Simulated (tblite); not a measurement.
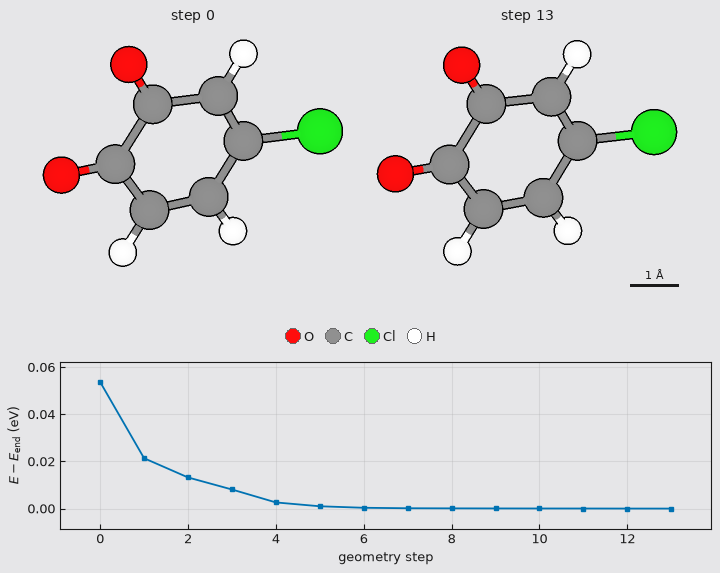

First and last geometry of a relaxation of C$_{6}$H$_{3}$ClO$_{2}$, with the history of the run. The picture is a ball-and-stick view, seen at a tilt.

Level of theory: GFN2-xTB geometry optimisation, gas phase (tblite). 

Question: What do the curves and the structures tell?

Answer: It converged. The largest moves after the best rigid fit, 0.029 Å, are those of O and H atoms. By element the largest moves are O 0.029 Å, H 0.029 Å, C 0.025 Å, Cl 0.018 Å. Near-neighbour distances that change, for instance: C–C 1.494 → 1.469 Å, C–C 1.329 → 1.340 Å, C–C 1.472 → 1.461 Å, C–C 1.435 → 1.445 Å. Among the angles between lasting bonds that change: C–C–H 118.5° → 121.4°, C–C–C 119.6° → 122.1°, C–C–C 123.4° → 121.0°. After 13 geometry steps the energy has fallen by 0.054 eV.

The GFN2-xTB geometry optimisation behind this (12 atoms in its input) took 0.15 s (wall time) on one thread of Arm Neoverse N1, with a peak memory of 0.18 GiB. The host was shared with other jobs.
